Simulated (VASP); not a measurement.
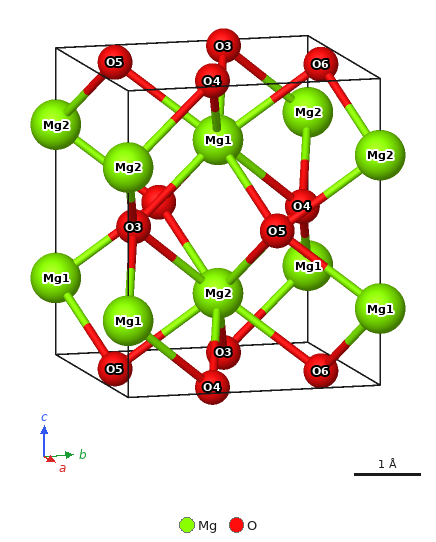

The input geometry (ball-and-stick view of the cell 2 times as large as that of the calculation, set on its symmetry axes, seen slightly off an axis; atoms are numbered from 1 in the order of the input). An atom can appear more than once, as a periodic image.

# Geometry relaxation of MgO$_{2}$ (part 1 of 3)

MgO$_{2}$ (I4/mcm, 6 atoms in the cell), computed with Kohn-Sham DFT of a periodic cell, LDA, VASP PAW LDA potentials, recommended, no spin polarisation (VASP 6.6.1).

The structure was built on a prototype by a generator; it need not be a known phase. It belongs to a series of runs on one base structure; here: cell and atoms relaxed at 93.5 GPa.

### OSZICAR
```
N       E                     dE             d eps       ncg     rms          rms(c)
DAV:   1     0.167963903797E+03    0.16796E+03   -0.17697E+04  2124   0.171E+03
DAV:   2    -0.315447693875E+02   -0.19951E+03   -0.19601E+03  3020   0.345E+02
DAV:   3    -0.373036119827E+02   -0.57588E+01   -0.57443E+01  2378   0.633E+01
DAV:   4    -0.373322519008E+02   -0.28640E-01   -0.28633E-01  2686   0.485E+00
DAV:   5    -0.373323624572E+02   -0.11056E-03   -0.11055E-03  2376   0.274E-01    0.121E+01
DAV:   6    -0.347907921719E+02    0.25416E+01   -0.52642E+00  2330   0.178E+01    0.537E+00
DAV:   7    -0.343845482808E+02    0.40624E+00   -0.81171E-01  2330   0.752E+00    0.207E+00
DAV:   8    -0.343391167376E+02    0.45432E-01   -0.93779E-02  2320   0.297E+00    0.308E-01
DAV:   9    -0.343381386471E+02    0.97809E-03   -0.12919E-02  2318   0.927E-01    0.132E-01
DAV:  10    -0.343378795706E+02    0.25908E-03   -0.16280E-03  2330   0.322E-01    0.263E-02
DAV:  11    -0.343378727566E+02    0.68140E-05   -0.20841E-05  2426   0.438E-02    0.958E-03
DAV:  12    -0.343378714800E+02    0.12766E-05   -0.82434E-06  2344   0.228E-02    0.132E-03
DAV:  13    -0.343378714571E+02    0.22880E-07   -0.30845E-07  1316   0.493E-03
   1 F= -.12188054E+02 E0= -.12188054E+02  d E =-.121881E+02
       N       E                     dE             d eps       ncg     rms          rms(c)
DAV:   1    -0.318779922071E+02    0.24599E+01   -0.15081E+02  2126   0.115E+02    0.726E+00
DAV:   2    -0.313434304827E+02    0.53456E+00   -0.54766E+00  2378   0.201E+01    0.270E+00
DAV:   3    -0.312595415411E+02    0.83889E-01   -0.21677E-01  2602   0.371E+00    0.934E-01
DAV:   4    -0.312476719638E+02    0.11870E-01   -0.16340E-02  2608   0.132E+00    0.247E-01
DAV:   5    -0.312471706604E+02    0.50130E-03   -0.23476E-03  2448   0.404E-01    0.637E-02
DAV:   6    -0.312471178009E+02    0.52859E-04   -0.14185E-04  2706   0.122E-01    0.196E-02
DAV:   7    -0.312471173897E+02    0.41122E-06   -0.17261E-05  2486   0.326E-02    0.717E-03
DAV:   8    -0.312471173770E+02    0.12708E-07   -0.46144E-07  1290   0.587E-03
   2 F= -.11311513E+02 E0= -.11311513E+02  d E =0.876541E+00
       N       E                     dE             d eps       ncg     rms          rms(c)
DAV:   1    -0.340030301156E+02   -0.27559E+01   -0.70770E+01  2142   0.761E+01    0.423E+00
DAV:   2    -0.338100673093E+02    0.19296E+00   -0.20120E+00  2312   0.121E+01    0.178E+00
DAV:   3    -0.337680024208E+02    0.42065E-01   -0.20045E-01  2242   0.336E+00    0.406E-01
DAV:   4    -0.337644850099E+02    0.35174E-02   -0.14613E-02  2338   0.101E+00    0.275E-01
DAV:   5    -0.337634034147E+02    0.10816E-02   -0.20410E-03  2356   0.359E-01    0.296E-02
DAV:   6    -0.337634029597E+02    0.45499E-06   -0.37248E-05  2608   0.586E-02    0.157E-02
DAV:   7    -0.337634013758E+02    0.15839E-05   -0.12314E-05  2396   0.277E-02    0.411E-03
DAV:   8    -0.337634014270E+02   -0.51179E-07   -0.30642E-07  1226   0.460E-03
   3 F= -.12332415E+02 E0= -.12332415E+02  d E =-.144361E+00
       N       E                     dE             d eps       ncg     rms          rms(c)
DAV:   1    -0.337492190721E+02    0.14182E-01   -0.60575E-03  2150   0.706E-01    0.436E-02
DAV:   2    -0.337491973447E+02    0.21727E-04   -0.19104E-04  2314   0.117E-01    0.165E-02
DAV:   3    -0.337491940228E+02    0.33219E-05   -0.12438E-05  2252   0.271E-02    0.457E-03
DAV:   4    -0.337491936890E+02    0.33380E-06   -0.54418E-07  1156   0.720E-03
   4 F= -.12332425E+02 E0= -.12332425E+02  d E =-.144371E+00
       N       E                     dE             d eps       ncg     rms          rms(c)
DAV:   1    -0.337617233030E+02   -0.12529E-01   -0.11388E+00  2164   0.968E+00    0.692E-01
DAV:   2    -0.337531831699E+02    0.85401E-02   -0.14264E-02  2472   0.107E+00    0.400E-01
DAV:   3    -0.337487656744E+02    0.44175E-02   -0.67001E-03  2316   0.696E-01    0.319E-02
DAV:   4    -0.337487571807E+02    0.84937E-05   -0.16036E-04  2378   0.113E-01    0.128E-02
DAV:   5    -0.337487542305E+02    0.29502E-05   -0.13714E-05  2452   0.331E-02    0.365E-03
DAV:   6    -0.337487542096E+02    0.20885E-07   -0.20224E-06  1268   0.116E-02
   5 F= -.12338586E+02 E0= -.12338586E+02  d E =-.616082E-02
       N       E                     dE             d eps       ncg     rms          rms(c)
DAV:   1    -0.337496631122E+02   -0.90888E-03   -0.10575E-02  2170   0.931E-01    0.668E-02
DAV:   2    -0.337495825961E+02    0.80516E-04   -0.13102E-04  2464   0.103E-01    0.385E-02
DAV:   3    -0.337495414951E+02    0.41101E-04   -0.63925E-05  2318   0.677E-02    0.342E-03
DAV:   4    -0.337495413556E+02    0.13945E-06   -0.15471E-06  1676   0.113E-02
   6 F= -.12338656E+02 E0= -.12338656E+02  d E =-.623047E-02
       N       E                     dE             d eps       ncg     rms          rms(c)
DAV:   1    -0.337500301846E+02   -0.48869E-03   -0.16909E-01  2128   0.364E+00    0.125E-01
DAV:   2    -0.337501688861E+02   -0.13870E-03   -0.38853E-03  2394   0.521E-01    0.752E-02
DAV:   3    -0.337500959195E+02    0.72967E-04   -0.12933E-04  2318   0.102E-01    0.281E-02
DAV:   4    -0.337500870635E+02    0.88560E-05   -0.15576E-05  2406   0.335E-02    0.949E-03
DAV:   5    -0.337500860045E+02    0.10590E-05   -0.19124E-06  1466   0.128E-02    0.139E-03
DAV:   6    -0.337500859953E+02    0.92286E-08   -0.16069E-07  1186   0.412E-03
   7 F= -.12338161E+02 E0= -.12338161E+02  d E =0.494311E-03
       N       E                     dE             d eps       ncg     rms          rms(c)
DAV:   1    -0.337499714369E+02    0.11457E-03   -0.80017E-02  2124   0.250E+00    0.863E-02
DAV:   2    -0.337500360829E+02   -0.64646E-04   -0.18261E-03  2394   0.357E-01    0.519E-02
DAV:   3    -0.337500009216E+02    0.35161E-04   -0.65603E-05  2318   0.722E-02    0.190E-02
DAV:   4    -0.337499969017E+02    0.40199E-05   -0.75158E-06  2332   0.231E-02    0.680E-03
DAV:   5    -0.337499963280E+02    0.57370E-06   -0.99397E-07  1268   0.928E-03
   8 F= -.12338785E+02 E0= -.12338785E+02  d E =-.128886E-03
       N       E                     dE             d eps       ncg     rms          rms(c)
DAV:   1    -0.337425775783E+02    0.74193E-02   -0.44438E-04  2280   0.201E-01    0.311E-02
DAV:   2    -0.337425601306E+02    0.17448E-04   -0.58112E-05  2242   0.605E-02    0.784E-03
DAV:   3    -0.337425593040E+02    0.82661E-06   -0.42006E-06  2238   0.158E-02
   9 F= -.12338784E+02 E0= -.12338784E+02  d E =0.517257E-06
       N       E                     dE             d eps       ncg     rms          rms(c)
DAV:   1    -0.337466524754E+02   -0.40923E-02   -0.12830E-04  2286   0.109E-01    0.164E-02
DAV:   2    -0.337466475647E+02    0.49106E-05   -0.16547E-05  2232   0.324E-02    0.408E-03
DAV:   3    -0.337466473302E+02    0.23455E-06   -0.11070E-06  1136   0.833E-03
  10 F= -.12338786E+02 E0= -.12338786E+02  d E =-.154239E-05
```

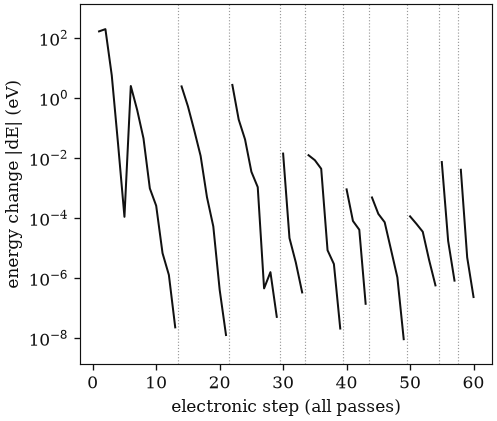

Convergence of the self-consistent field: energy change |dE| against the electronic step. Each stretch between dotted lines is the SCF of one geometry step of a relaxation. The 10 ionic steps take 3 to 13 electronic steps each. The density is held fixed in the first few steps, and dE rises again when its update begins.

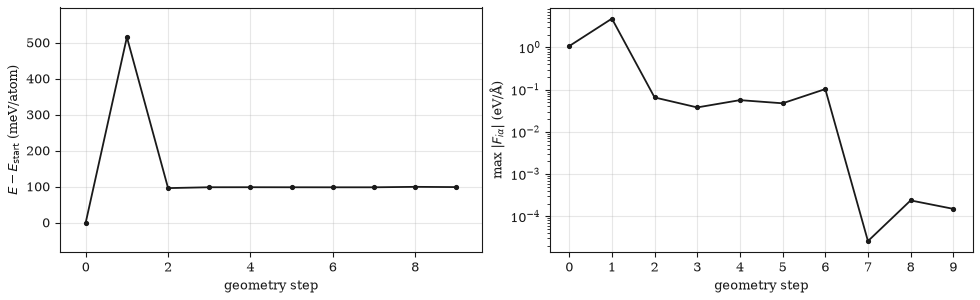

Progress of the relaxation, step by step (steps are counted from 0).

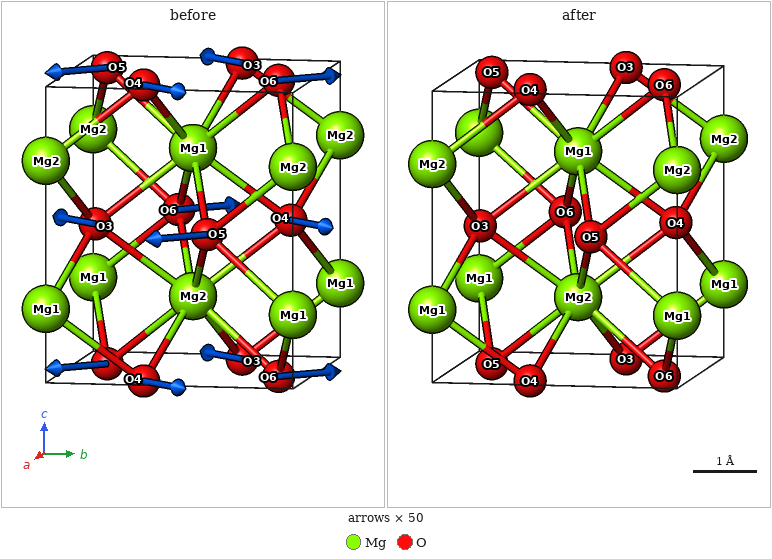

Before (left) and after (right) the relaxation, at one scale (ball-and-stick view of the cell 2 times as large as that of the calculation, set on its symmetry axes, seen slightly off an axis). The blue arrows give the displacements (without the part carried along by the change of the cell), magnified 50 times. Over 9 geometry steps the energy rises by 98.5 meV per atom. Largest force component: 1.1 eV/Å at the start, 0.00015 eV/Å at the end. The largest moves relative to the cell, 0.024 Å, are those of O3, O4, O5 and O6. Mg stays in place. The volume changes by −3.3 %, with a = b 3.999 → 3.963 Å (−0.9 %), c 4.746 → 4.671 Å (−1.6 %). Among the contacts that change: O3–O4 1.454 → 1.392 Å, Mg1–O3 1.970 → 1.956 Å. The space group stays I4/mcm (No. 140). (Atoms are counted from 1 in the order of the input.)

### Parts of OUTCAR
```
SYSTEM = MgO2
   PREC = Accurate
   ENCUT = 600
   EDIFF = 1E-6
   ISMEAR = 0
   LREAL = .FALSE.
   LASPH = .TRUE.
   NELM = 100
   ISIF = 3
   GGA = CA
   IBRION = 2
   NSW = 80
   EDIFFG = -0.003
   PSTRESS = 935.0

 ion  position               nearest neighbor table
   1  0.250  0.250  0.000-   4 1.97   3 1.97   5 1.97   5 1.97   6 1.97   6 1.97   3 1.97   4 1.97
                             2 2.37   2 2.37   2 2.83   2 2.83   2 2.83   2 2.83
   2  0.750  0.750  0.000-   4 1.97   3 1.97   6 1.97   6 1.97   5 1.97   5 1.97   3 1.97   4 1.97
                             1 2.37   1 2.37   1 2.83   1 2.83   1 2.83   1 2.83
   3  0.629  0.129  0.757-   4 1.45   2 1.97   1 1.97   2 1.97   1 1.97
   4  0.371  0.871  0.243-   3 1.45   1 1.97   2 1.97   1 1.97   2 1.97
   5  0.129  0.371  0.500-   6 1.45   1 1.97   2 1.97   1 1.97   2 1.97
   6  0.871  0.629  0.500-   5 1.45   2 1.97   1 1.97   2 1.97   1 1.97

  LATTYP: Found a body centered tetragonal cell.
 ALAT       =     3.9994000000
 C/A-ratio  =     1.1866279942

  Lattice vectors:

 A1 = (  -1.9997000000,   1.9997000000,   2.3729000000)
 A2 = (   1.9997000000,  -1.9997000000,   2.3729000000)
 A3 = (   1.9997000000,   1.9997000000,  -2.3729000000)

Analysis of symmetry for initial positions (statically):
=====================================================================
 Subroutine PRICEL returns:
 Original cell was already a primitive cell.

 Routine SETGRP: Setting up the symmetry group for a
 body centered tetragonal supercell.

 Subroutine GETGRP returns: Found 16 space group operations
 (whereof  8 operations were pure point group operations)
 out of a pool of 16 trial point group operations.

The static configuration has the point symmetry C_4h.
 The point group associated with its full space group is D_4h.

Analysis of symmetry for dynamics (positions and initial velocities):
=====================================================================
 Subroutine PRICEL returns:
 Original cell was already a primitive cell.

 Routine SETGRP: Setting up the symmetry group for a
 body centered tetragonal supercell.

 Subroutine GETGRP returns: Found 16 space group operations
 (whereof  8 operations were pure point group operations)
 out of a pool of 16 trial point group operations.

The dynamic configuration has the point symmetry C_4h.
 The point group associated with its full space group is D_4h.

 Subroutine INISYM returns: Found 16 space group operations
 (whereof  8 operations are pure point group operations),
 and found     1 'primitive' translations

----------------------------------------------------------------------------------------

                                     Primitive cell

  volume of cell :      37.9550

  direct lattice vectors                    reciprocal lattice vectors
    -1.999700000  1.999700000  2.372900000     0.000000000  0.250037506  0.210712630
     1.999700000 -1.999700000  2.372900000     0.250037506  0.000000000  0.210712630
     1.999700000  1.999700000 -2.372900000     0.250037506  0.250037506  0.000000000

  length of vectors
     3.691646596  3.691646596  3.691646596     0.326984047  0.326984047  0.353606432

  position of ions in fractional coordinates (direct lattice)
     0.250000000  0.250000000  0.000000000
     0.750000000  0.750000000  0.000000000
     0.628500000  0.128500000  0.757000000
     0.371500000  0.871500000  0.243000000
     0.128500000  0.371500000  0.500000000
     0.871500000  0.628500000  0.500000000

  ion indices of the primitive-cell ions
   primitive index   ion index
                 1           1
                 2           2
                 3           3
                 4           4
                 5           5
                 6           6

----------------------------------------------------------------------------------------

 KPOINTS: regular mesh

Automatic generation of k-mesh.
 Grid dimensions read from file:
 generate k-points for:    8    8    8

 Generating k-lattice:

  Cartesian coordinates                     Fractional coordinates (reciprocal lattice)
     0.000000000  0.031254688  0.026339079     0.125000000  0.000000000  0.000000000
     0.031254688  0.000000000  0.026339079     0.000000000  0.125000000  0.000000000
     0.031254688  0.031254688  0.000000000     0.000000000  0.000000000  0.125000000

  Length of vectors
     0.040873006  0.040873006  0.044200804

  Shift w.r.t. Gamma in fractional coordinates (k-lattice)
     0.000000000  0.000000000  0.000000000

 Subroutine IBZKPT returns following result:
 ===========================================

 Found     59 irreducible k-points:

 Following reciprocal coordinates:
            Coordinates               Weight
  0.000000  0.000000  0.000000      1.000000
  0.125000  0.000000  0.000000      8.000000
  0.250000  0.000000  0.000000      8.000000
  0.375000  0.000000 -0.000000      8.000000
  0.500000  0.000000  0.000000      4.000000
  0.125000  0.125000  0.000000      8.000000
  0.250000  0.125000 -0.000000     16.000000
  0.375000  0.125000 -0.000000     16.000000
  0.500000  0.125000  0.000000     16.000000
 -0.375000  0.125000  0.000000     16.000000
 -0.250000  0.125000  0.000000     16.000000
 -0.125000  0.125000  0.000000      4.000000
  0.250000  0.250000  0.000000      8.000000
  0.375000  0.250000 -0.000000     16.000000
  0.500000  0.250000 -0.000000     16.000000
 -0.375000  0.250000  0.000000     16.000000
 -0.250000  0.250000  0.000000      4.000000
  0.375000  0.375000 -0.000000      8.000000
  0.500000  0.375000  0.000000     16.000000
 -0.375000  0.375000  0.000000      4.000000
  0.500000  0.500000  0.000000      2.000000
  0.125000  0.125000  0.125000      8.000000
  0.250000  0.125000  0.125000     16.000000
  0.375000  0.125000  0.125000      8.000000
 [... further k-points ...]
```

The LDA cell relaxation behind this (6 atoms in its input) took 3 min (wall time) on one MPI rank of Intel Xeon Platinum 8488C (Sapphire Rapids). Command: `mpirun -np 1 vasp_std > vasp.out`. The host was shared, so the time is rough.
